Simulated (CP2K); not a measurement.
# CH2GeNO (SMILES O=C=[N][GeH2]): IPEA1-xTB

Aim: the vertical electron affinity of CH2GeNO at IPEA1-xTB, from 2 runs. Input form: an ASE script.

The calculation is run with CP2K 2026.2.

2 further runs of the same task are left out: 1 that didn't finish, 1 set aside as unsound or not needed.

**1. The structure to begin with**

CH2GeNO has 6 atoms, charge 0, and is taken as a doublet. SMILES: `O=C=[N][GeH2]`. The shape comes from GFN2-xTB, which is rough for such elements, and wasn't checked as a minimum.

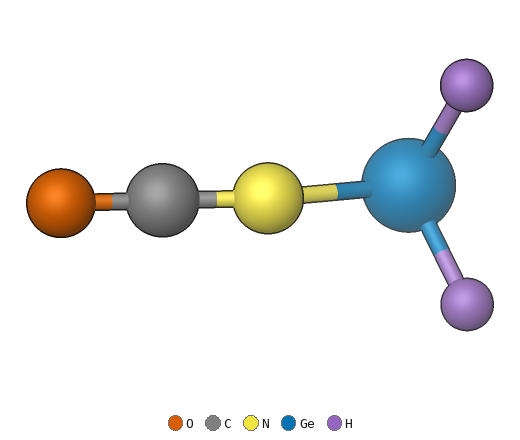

Viewed from a chosen angle; oxygen orange, carbon grey, nitrogen yellow, germanium blue, hydrogen purple.

**2. Energy and gradient at IPEA1-xTB**

The input, molecule.xyz:

```xyz
6

O      1.572780    -2.023410     1.090990
C      0.913090    -1.188990     0.635580
N      0.285900    -0.287170     0.172800
Ge    -1.139800     0.570640    -0.553890
H     -0.414870     1.167840    -1.808930
H     -1.217110     1.761090     0.463460
```

The input, calc.py:

```python
import numpy as np
from ase.io import read
from ase.calculators.cp2k import CP2K

atoms = read("molecule.xyz")
atoms.set_cell([12.8, 13.8, 12.9])
atoms.center()
template = """
&FORCE_EVAL
  METHOD QUICKSTEP
  &DFT
    MULTIPLICITY 2
    UKS T
    # Quickstep
    &QS
      METHOD XTB
      EPS_DEFAULT 1.0E-10
      &XTB
        GFN_TYPE TBLITE
        &TBLITE
          METHOD IPEA1
        &END TBLITE
        CHECK_ATOMIC_CHARGES F
      &END XTB
    &END QS
    &POISSON
      PERIODIC NONE
      POISSON_SOLVER ANALYTIC
    &END POISSON
    # self-consistent field
    &SCF
      SCF_GUESS ATOMIC
      EPS_SCF 1.0E-06
      MAX_SCF 150
      ADDED_MOS 8
      &DIAGONALIZATION
        ALGORITHM STANDARD
      &END DIAGONALIZATION
      &MIXING
        METHOD DIRECT_P_MIXING
        ALPHA 0.4
      &END MIXING
      &SMEAR ON
        METHOD FERMI_DIRAC
        ELECTRONIC_TEMPERATURE [K] 300
      &END SMEAR
    &END SCF
    &PRINT
      &MOMENTS
        PERIODIC F
        REFERENCE COM
        MAX_MOMENT 1
      &END MOMENTS
      &MO ON
        ENERGIES T
        OCCUPATION_NUMBERS T
        NDIGITS 6
        &EACH
          QS_SCF 0
        &END EACH
        ADD_LAST NUMERIC
      &END MO
      &HIRSHFELD OFF
      &END HIRSHFELD
    &END PRINT
  &END DFT
  &SUBSYS
  &END SUBSYS
&END FORCE_EVAL
"""
calc = CP2K(command="cp2k.psmp -s", label="qs", inp=template, basis_set=None, basis_set_file=None, potential_file=None, pseudo_potential=None, xc=None, cutoff=None, max_scf=None, charge=None, uks=False,
            force_eval_method=None, print_level="LOW", poisson_solver=None, stress_tensor=False)
atoms.calc = calc
e = atoms.get_potential_energy()
f = atoms.get_forces()
print(f"energy = {e:.6f} eV")
print("forces (eV/angstrom):")
for s, v in zip(atoms.get_chemical_symbols(), f):
    print(f"{s:2s} {v[0]:10.5f} {v[1]:10.5f} {v[2]:10.5f}")
```

Command:

```bash
$ OMP_NUM_THREADS=1 python calc.py
```

The program printed:

```text
energy = -387.201820 eV
forces (eV/angstrom):
O    -0.42665    0.47727   -0.27761
C     1.29244   -1.75832    0.92500
N    -0.17646    0.58465   -0.22226
Ge    0.23531    1.81400   -0.38721
H    -0.75471   -0.34154    0.80985
H    -0.16991   -0.77606   -0.84776
```

qs.out:

```text
CP2K| version string:                                       CP2K version 2026.2
 CP2K| Input file name                                                    qs.inp

 GLOBAL| Basis set file name                                           BASIS_SET
 GLOBAL| Potential file name                                           POTENTIAL
 GLOBAL| Coordinate file name                                      __STD_INPUT__
 GLOBAL| Method name                                                        CP2K
 GLOBAL| Project name                                                         qs
 GLOBAL| Run type                                                   ENERGY_FORCE
 GLOBAL| FFT library                                                       FFTW3
 GLOBAL| Diagonalization library                                       ScaLAPACK
 GLOBAL| Global print level                                                  LOW
 GLOBAL| Total number of message passing processes                             1
 GLOBAL| Number of threads for this process                                    1
 GLOBAL| CPU model name                                                  UNKNOWN

 GENERATE|  Preliminary Number of Bonds generated:                             0
 GENERATE|  Achieved consistency in connectivity generation.

 *** WARNING in qs_kind_types.F:2330 :: Information provided in the input ***
 *** file regarding BASIS for KIND <O> will be ignored!                   ***

 *** WARNING in qs_kind_types.F:2330 :: Information provided in the input ***
 *** file regarding BASIS for KIND <C> will be ignored!                   ***

 *** WARNING in qs_kind_types.F:2330 :: Information provided in the input ***
 *** file regarding BASIS for KIND <N> will be ignored!                   ***

 *** WARNING in qs_kind_types.F:2330 :: Information provided in the input ***
 *** file regarding BASIS for KIND <Ge> will be ignored!                  ***

 *** WARNING in qs_kind_types.F:2330 :: Information provided in the input ***
 *** file regarding BASIS for KIND <H> will be ignored!                   ***

                  #####   #####        #     #   #     #       #
                 #     # #     #      #    ##### #     #   # #####  ####
                 #     # #           #       #   ###   #       #   #    #
                 #     #  #####     #        #   #  #  #   #   #   ######
                 #   # #       #   #         #   #   # #   #   #   #
                 #    #  #     #  #          #   #  #  # # #   #    #   #
                  #### #  #####  #           #   ###   ##  #   #     ###

                                   IPEA1-xTB
                                 Version 0.0

 TOTAL NUMBERS AND MAXIMUM NUMBERS

  Total number of            - Atomic kinds:                                   5
                             - Atoms:                                          6
                             - Shell sets:                                    16
                             - Shells:                                        16
                             - Primitive Cartesian functions:                101
                             - Cartesian basis functions:                     29
                             - Spherical basis functions:                     28

  Maximum angular momentum of the orbital basis functions:                     2

 SCF PARAMETERS         Density guess:                                    ATOMIC
                        --------------------------------------------------------
                        max_scf:                                             150
                        max_scf_history:                                       0
                        max_diis:                                              4
                        --------------------------------------------------------
                        eps_scf:                                        1.00E-06
                        eps_scf_history:                                0.00E+00
                        eps_diis:                                       1.00E-01
                        eps_eigval:                                     1.00E-05
                        --------------------------------------------------------
                        level_shift [a.u.]:                             0.000000
                        added MOs                                        17    8
                        --------------------------------------------------------
                        Mixing method:                           DIRECT_P_MIXING
                        --------------------------------------------------------
                        Smear method:                                FERMI_DIRAC
                        Electronic temperature [K]:                        300.0
                        Electronic temperature [a.u.]:                  9.50E-04
                        Accuracy threshold:                             1.00E-10
                        --------------------------------------------------------
                        No outer SCF

 Extrapolation method: initial_guess

 Spin 1

 Number of electrons:                                                         11
 Number of occupied orbitals:                                                 11
 Number of molecular orbitals:                                                28

 Spin 2

 Number of electrons:                                                         10
 Number of occupied orbitals:                                                 10
 Number of molecular orbitals:                                                18

 Number of orbital functions:                                                 28
 Number of independent orbital functions:                                     28

 SCF WAVEFUNCTION OPTIMIZATION

  Step     Update method      Time    Convergence         Total energy    Change
  ------------------------------------------------------------------------------
     1 TBLite/Diag 0.40E+00    0.0     2.45050011       -16.8138574247 -1.68E+01
     2 TBLite/Diag 0.40E+00    0.0     2.44110977       -11.3246589035  5.49E+00
     3 TBLite/Diag 0.40E+00    0.0     0.09693316       -12.0159616036 -6.91E-01
     4 TBLite/Diag 0.40E+00    0.0     0.05101204       -13.0795049888 -1.06E+00
     5 TBLite/Diag 0.40E+00    0.0     0.07314696       -13.8936013572 -8.14E-01
     6 TBLite/Diag 0.40E+00    0.0     0.02116231       -13.7307818643  1.63E-01
     7 TBLite/Diag 0.40E+00    0.0     0.09883828       -14.1992335675 -4.68E-01
     8 TBLite/Diag 0.40E+00    0.0     0.08387268       -14.1906910788  8.54E-03
     9 TBLite/Diag 0.40E+00    0.0     0.00690110       -14.1791413645  1.15E-02
    10 TBLite/Diag 0.40E+00    0.0     0.02332970       -14.2123462914 -3.32E-02
    11 TBLite/Diag 0.40E+00    0.0     0.01764458       -14.2259778478 -1.36E-02
    12 TBLite/Diag 0.40E+00    0.0     0.00945147       -14.2290962870 -3.12E-03
    13 TBLite/Diag 0.40E+00    0.0     0.00123612       -14.2292551186 -1.59E-04
    14 TBLite/Diag 0.40E+00    0.0     0.00218541       -14.2293981262 -1.43E-04
    15 TBLite/Diag 0.40E+00    0.0     0.00052161       -14.2294054386 -7.31E-06
    16 TBLite/Diag 0.40E+00    0.0     0.00010278       -14.2294056712 -2.33E-07
    17 TBLite/Diag 0.40E+00    0.0     0.00000552       -14.2294056723 -1.05E-09
    18 TBLite/Diag 0.40E+00    0.0     0.00000169       -14.2294056720  2.31E-10
    19 TBLite/Diag 0.40E+00    0.0     0.00000222       -14.2294056723 -2.94E-10
    20 TBLite/Diag 0.40E+00    0.0     0.00000221       -14.2294056725 -1.16E-10
    21 TBLite/Diag 0.40E+00    0.0     0.00000010       -14.2294056725 -8.05E-13

  *** SCF run converged in    21 steps ***

  Core Hamiltonian energy:                                    -14.44640063296440
  Repulsive potential energy:                                   0.19336449770723
  Electrostatic energy:                                         0.02887598217500
  Self-consistent dispersion energy:                            0.00000000000000
  Non-self consistent dispersion energy:                       -0.00159187538188
  Correction for halogen bonding:                               0.00000000000000
  Electronic entropic energy:                                  -0.00001026084922
  Fermi energy:                                                -0.44425750913357

  Total energy:                                               -14.22940567245217
  Total energy (extrapolated to T->0):                        -14.22940054202756

 TB_DIPOLE| Dipole type                                             non-periodic
 TB_DIPOLE| Ref. Point [Bohr]      11.04058604      13.18536777      12.63901437
 TB_DIPOLE| Moment [a.u.]          -0.05158125       0.30520408      -0.09789489
 TB_DIPOLE| Moment [Debye]         -0.13110644       0.77575131      -0.24882396
 TB_DIPOLE| Derivative [a.u.]       0.00000000       0.00000000       0.00000000

 MO| ALPHA EIGENVALUES AND OCCUPATION NUMBERS
 MO|
 MO|  Index      Eigenvalue [a.u.]        Eigenvalue [eV]             Occupation
 MO|      1              -1.110532             -30.219124               1.000000
 MO|      2              -1.027071             -27.948013               1.000000
 MO|      3              -0.762474             -20.747975               1.000000
 MO|      4              -0.700762             -19.068697               1.000000
 MO|      5              -0.698680             -19.012047               1.000000
 MO|      6              -0.684923             -18.637712               1.000000
 MO|      7              -0.601229             -16.360282               1.000000
 MO|      8              -0.567971             -15.455290               1.000000
 MO|      9              -0.547052             -14.886040               1.000000
 MO|     10              -0.508012             -13.823700               1.000000
 MO|     11              -0.451233             -12.278668               0.999353
 MO|     12              -0.309928              -8.433573               0.000000
 MO|     13              -0.235982              -6.421407               0.000000
 MO|     14              -0.235671              -6.412922               0.000000
 MO|     15              -0.200910              -5.467046               0.000000
 MO|     16              -0.191691              -5.216171               0.000000
 MO|     17              -0.189009              -5.143183               0.000000
 MO|     18              -0.137386              -3.738472               0.000000
 MO|     19              -0.111205              -3.026042               0.000000
 MO|     20              -0.107908              -2.936325               0.000000
 MO|     21               0.123079               3.349157               0.000000
 MO|     22               0.257856               7.016618               0.000000
 MO|     23               0.388853              10.581230               0.000000
 MO|     24               0.616206              16.767824               0.000000
 MO|     25               1.267399              34.487673               0.000000
 MO|     26               1.427166              38.835158               0.000000
 MO|     27               2.651956              72.163403               0.000000
 MO|     28              11.884509             323.393943               0.000000
 MO| Sum:                                                              10.999353
 MO| E(Fermi):           -0.444258 a.u.        -12.088862 eV

 MO| BETA EIGENVALUES AND OCCUPATION NUMBERS
 MO|
 MO|  Index      Eigenvalue [a.u.]        Eigenvalue [eV]             Occupation
 MO|      1              -1.107376             -30.133223               1.000000
 MO|      2              -1.023911             -27.862048               1.000000
 MO|      3              -0.756037             -20.572803               1.000000
 MO|      4              -0.697342             -18.975632               1.000000
 MO|      5              -0.695841             -18.934802               1.000000
 MO|      6              -0.675639             -18.385060               1.000000
 MO|      7              -0.590872             -16.078432               1.000000
 MO|      8              -0.556378             -15.139816               1.000000
 MO|      9              -0.540349             -14.703653               1.000000
 MO|     10              -0.500023             -13.606331               1.000000
 MO|     11              -0.437282             -11.899056               0.000647
 MO|     12              -0.307695              -8.372799               0.000000
 MO|     13              -0.225021              -6.123135               0.000000
 MO|     14              -0.221720              -6.033308               0.000000
 MO|     15              -0.189273              -5.150372               0.000000
 MO|     16              -0.185905              -5.058739               0.000000
 MO|     17              -0.175515              -4.776001               0.000000
 MO|     18              -0.125223              -3.407479               0.000000
 MO| Sum:                                                              10.000647
 MO| E(Fermi):           -0.444258 a.u.        -12.088862 eV

 ENERGY| Total FORCE_EVAL ( QS ) energy [hartree]            -14.229405672452172

 -------------------------------------------------------------------------------
 -                                                                             -
 -                                T I M I N G                                  -
 -                                                                             -
 -------------------------------------------------------------------------------
 SUBROUTINE                       CALLS  ASD         SELF TIME        TOTAL TIME
                                MAXIMUM       AVERAGE  MAXIMUM  AVERAGE  MAXIMUM
 CP2K                                 1  1.0    0.088    0.088    0.204    0.204
 qs_forces                            1  2.0    0.000    0.000    0.093    0.093
 qs_energies                          1  3.0    0.000    0.000    0.083    0.083
 scf_env_do_scf                       1  4.0    0.000    0.000    0.076    0.076
 scf_env_do_scf_inner_loop           21  5.0    0.003    0.003    0.075    0.075
 qs_scf_new_mos                      21  6.0    0.000    0.000    0.064    0.064
 cp_dbcsr_plus_fm_fm_t               46  7.9    0.001    0.001    0.039    0.039
 calculate_dm_sparse                 44  7.0    0.000    0.000    0.038    0.038
 dbcsr_multiply_generic              46  8.9    0.002    0.002    0.030    0.030
 make_m2s                            92  9.9    0.001    0.001    0.015    0.015
 copy_dbcsr_to_fm                    84  7.5    0.001    0.001    0.012    0.012
 qs_init_subsys                       1  2.0    0.003    0.003    0.011    0.011
 qs_diis_b_step                      20  7.0    0.001    0.001    0.011    0.011
 dbcsr_complete_redistribute        175  9.2    0.005    0.005    0.010    0.010
 read_input                           1  2.0    0.007    0.007    0.010    0.010
 -------------------------------------------------------------------------------

 -------------------------------------------------------------------------------
```

It took 1.5 s on 1 thread of Arm Neoverse N1, shared host; peak memory 0.14 GiB.

(Continued in part 2 of 2.)
